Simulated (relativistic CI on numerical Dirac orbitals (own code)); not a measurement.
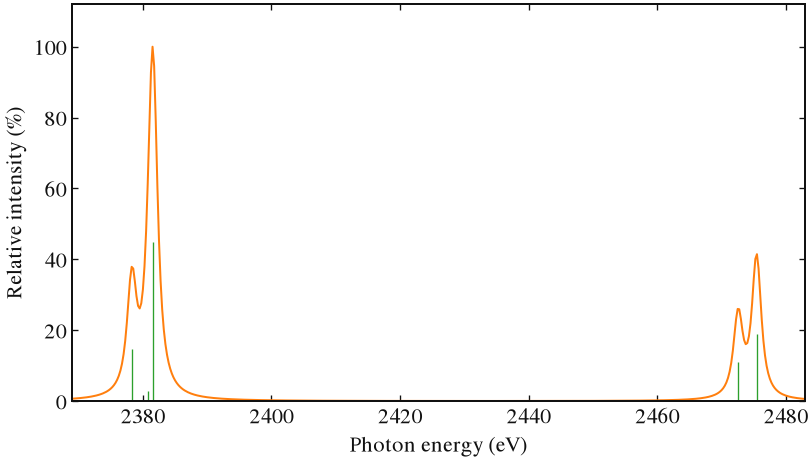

L₂,₃ X-ray absorption of Nb VI (Nb⁵⁺), [Kr], in a field of Td symmetry with 10Dq = −22,800 cm⁻¹. Sticks are the strongest transitions, on a scale of their own. Multiplet model: relativistic Dirac–Coulomb–Breit theory, one configuration a step, Slater integrals scaled by 0.8, 80 K, Voigt broadening (Lorentzian 1.6 eV, Gaussian 0.5 eV full widths), computed with a radial Dirac CI code.

Q: Give the peaks, the centroid and the ground-state spin.

A: The main maxima lie at 2378.3 eV (38), 2381.5 eV (100), 2472.6 eV (26) and 2475.4 eV (41), heights in % of the largest; the centroid is at 2410.9 eV. The lower edge holds 0.68 of the intensity (branching ratio, edges parted at 2427 eV), and the core spin-orbit splitting of the orbitals is 97.7 eV. The ground state has S = 0.00.

Note: free-ion energies, so absolute edge positions are off by a few eV from solids.
